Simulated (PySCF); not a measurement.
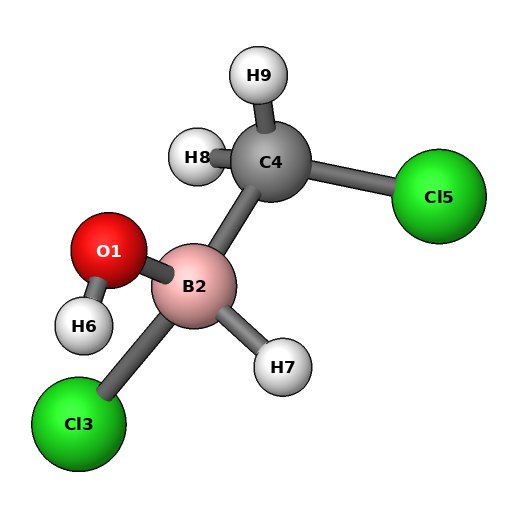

The questions are on isotropic NMR shieldings of the H atoms. Charge −1, singlet. Geometry: a frame of a GFN2-xTB molecular-dynamics simulation, not a minimum. Method: GIAO PBE0/pcSseg-1 NMR shielding, non-relativistic, gas phase (PySCF 2.14.0).

Which H atom is the most shielded (lowest chemical shift)?

H6 (31.92 ppm).

Which H atom is the least shielded (highest chemical shift)?

H7 (25.95 ppm).

How wide is the range of H shifts?

5.97 ppm.

Give the isotropic NMR shieldings of the H atoms atom by atom.

```tsv
atom	σ (ppm)
H6	31.92
H7	25.95
H8	28.37
H9	30.48
```

Cost: the PBE0/pcSseg-1 NMR shielding run behind this (9 atoms in its input) needed 19 s (wall time) on one thread (processor not recorded).
